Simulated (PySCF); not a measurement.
**Single-point calculation of C₂H₂S (charge +1)**

The run: single-point calculation of C₂H₂S, charge +1, multiplicity 2. Method and program: B3LYP/6-31G*, UKS (PySCF 2.14.0).

The geometry is that of the parent species in another charge or spin state. The geometry comes from this level: PBE0-D4/def2-TZVP.

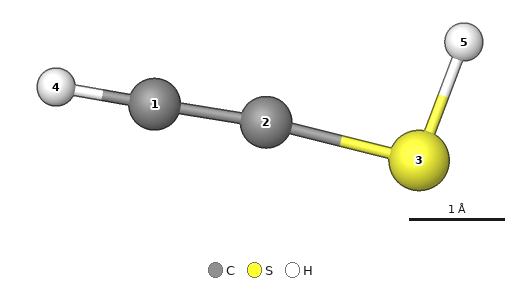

Figure 1. The structure as given in the input (ball-and-stick view, seen on its broad side; atoms are numbered from 1 in the order of the input). Bond lengths as drawn: C–C 1.20 Å, C–H 1.06 Å, C–S 1.68 Å and H–S 1.35 Å.

The input (job.py):
```python
from pyscf import gto, dft

mol = gto.Mole()
mol.atom = [
    ('C', (-1.196800, -0.342000, 0.001900)),
    ('C', (0.000700, -0.223700, 0.026100)),
    ('S', (1.678900, -0.197600, 0.083400)),
    ('H', (-2.256800, -0.433400, -0.021800)),
    ('H', (1.823900, 1.123100, -0.131000)),
]
mol.spin = 1
mol.verbose = 3
mol.basis = '6-31g*'
mol.charge = 1
mol.max_memory = 1860
mol.build()

mf = dft.UKS(mol, xc='b3lyp')
mf.conv_tol = 1e-10
mf.grids.level = 5
mf.kernel()
if not mf.converged:
    mf = mf.newton().run(mf.mo_coeff, mf.mo_occ)

e_final = mf.e_tot
print(f'total energy: {e_final:.8f} hartree')
```

Run on 1 thread of Arm Neoverse V2, 24 GiB of memory available, shared host.

Launch command:
```bash
OMP_NUM_THREADS=1 python job.py
```

What the program printed:
```
WARN: HOMO -0.27123891967146 >= LUMO -0.271238919671459

converged SCF energy = -475.174448500742  <S^2> = 0.76026267  2S+1 = 2.0102365
total energy: -475.17444850 hartree
```

Results in brief:

| quantity | value |
| --- | --- |
| outcome | converged |
| total energy | −475.174449 hartree |
| basis functions | 50 |
| ⟨S²⟩ | 0.760 |
| wall time | 12 s |
| peak memory | 0.29 GiB |

Remarks:

Further notes kept with the run: dipole of an ion depends on the origin.
